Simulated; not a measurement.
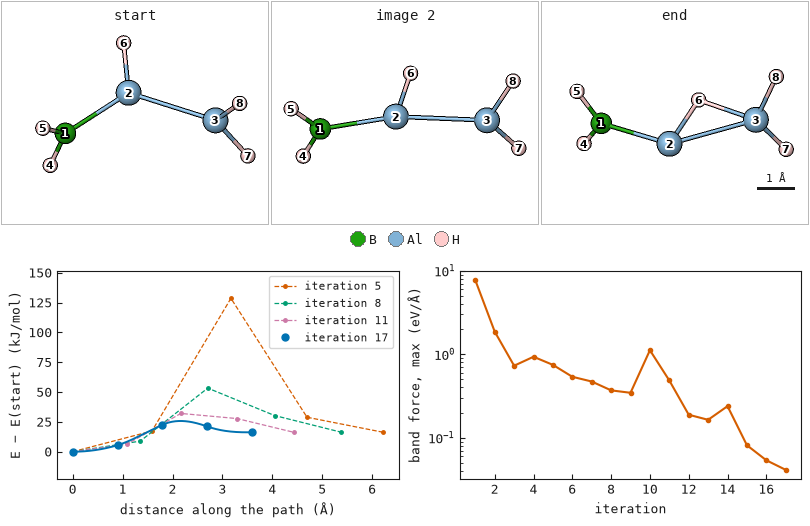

A search for the minimum-energy path of Al2BH5 by the nudged elastic band. Images are numbered from 0 (start) to 4 (end). The plot follows the band through its iterations. A ball-and-stick model, seen at a tilt.

Computed with an electronic-structure code, UKS r2SCAN-D4/def2-mTZVP.

The input:
```yaml
crystal:
  periodic: [false, false, false]
  atoms:
    - { symbol: B, position_ang: [-0.692634, 1.373964, -1.371617] }
    - { symbol: Al, position_ang: [0.742166, 0.388726, -0.188834] }
    - { symbol: Al, position_ang: [0.132749, -1.546814, 1.417602] }
    - { symbol: H, position_ang: [-0.999265, 0.989958, -2.465994] }
    - { symbol: H, position_ang: [-1.317007, 2.32392, -0.989885] }
    - { symbol: H, position_ang: [2.281907, 0.831797, -0.282222] }
    - { symbol: H, position_ang: [0.099002, -3.069954, 0.931023] }
    - { symbol: H, position_ang: [-0.246929, -1.291597, 2.949938] }
magnetization:
  spin_polarized: true
basis:
  gaussian: { orbitals: def2-mTZVP }
hamiltonian:
  xc: r2scan
  dispersion: d4
neb:
  order_check: false
  images: 3
  f_tol: 0.05
  max_iterations: 60
  climbing: false
  final_atoms:
    - { symbol: B, position_ang: [-0.59892761, 1.50822793, -1.46970023] }
    - { symbol: Al, position_ang: [-0.98701673, -0.06439287, -0.13077265] }
    - { symbol: Al, position_ang: [0.34428707, -1.48087854, 1.39677443] }
    - { symbol: H, position_ang: [-0.34680261, 1.30951689, -2.62395165] }
    - { symbol: H, position_ang: [-0.63538851, 2.65612676, -1.13088231] }
    - { symbol: H, position_ang: [0.77143705, -0.12950342, 0.26195285] }
    - { symbol: H, position_ang: [0.92318023, -2.83842817, 0.81051153] }
    - { symbol: H, position_ang: [0.52922012, -0.96066859, 2.88607903] }
  initial_path:
    images:
      - { positions_ang: [[-0.692634, 1.373964, -1.371617], [0.742166, 0.388726, -0.188834], [0.132749, -1.546814, 1.417602], [-0.999265, 0.989958, -2.465994], [-1.317007, 2.32392, -0.989885], [2.281907, 0.831797, -0.282222], [0.099002, -3.069954, 0.931023], [-0.246929, -1.291597, 2.949938]] }
      - { positions_ang: [[-0.72757989, 1.38378362, -1.51410776], [0.6001361, 0.63918889, -0.10157762], [0.30216032, -1.43277346, 1.35463641], [-1.27957593, 0.82492944, -2.2956041], [-1.01316451, 2.38321707, -1.59257846], [1.83817996, 0.53872943, 0.56252501], [-0.22628177, -2.74045238, 0.84525196], [0.50611472, -1.5966226, 2.74146556]] }
      - { positions_ang: [[-0.76252577, 1.39360324, -1.65659852], [0.45810619, 0.88965178, -0.01432124], [0.47157164, -1.31873292, 1.29167083], [-1.55988687, 0.65990087, -2.1252142], [-0.70932202, 2.44251415, -2.19527193], [1.39445293, 0.24566185, 1.40727202], [-0.55156554, -2.41095076, 0.75948093], [1.25915845, -1.9016482, 2.53299311]] }
      - { positions_ang: [[-0.68072669, 1.45091558, -1.56314938], [-0.26445527, 0.41262945, -0.07254694], [0.40792936, -1.39980573, 1.34422263], [-0.95334474, 0.98470888, -2.37458292], [-0.67235527, 2.54932045, -1.66307712], [1.08294499, 0.05807921, 0.83461243], [0.18580734, -2.62468946, 0.78499623], [0.89418928, -1.4311584, 2.70953607]] }
      - { positions_ang: [[-0.59892761, 1.50822793, -1.46970023], [-0.98701673, -0.06439287, -0.13077265], [0.34428707, -1.48087854, 1.39677443], [-0.34680261, 1.30951689, -2.62395165], [-0.63538851, 2.65612676, -1.13088231], [0.77143705, -0.12950342, 0.26195285], [0.92318023, -2.83842817, 0.81051153], [0.52922012, -0.96066859, 2.88607903]] }
```

Command:
```bash
dft run input.yaml --threads 2 --pin off --max-ram 3072MiB --backend cpu --events-out ev --progress --plain --runs-dir out
```

Q: Judge this run.

A: The run is converged, with reservations. The band converged in 17 iterations. The largest component of the band force went from 7.7 to 0.041 eV/Å. No image climbed, so unless symmetry puts the highest image on the saddle point, the true maximum along this path can be higher. So few images resolve the path coarsely. The first iteration put the highest image at 286.9 kJ/mol. Forward barrier 22.6 kJ/mol, backward barrier 6.3 kJ/mol, with image 2 at the top; the reaction energy is +16.3 kJ/mol.

Cost: 3.5 min on 2 threads of Arm Neoverse V2, with other jobs on the host, peak memory 0.22 GiB.
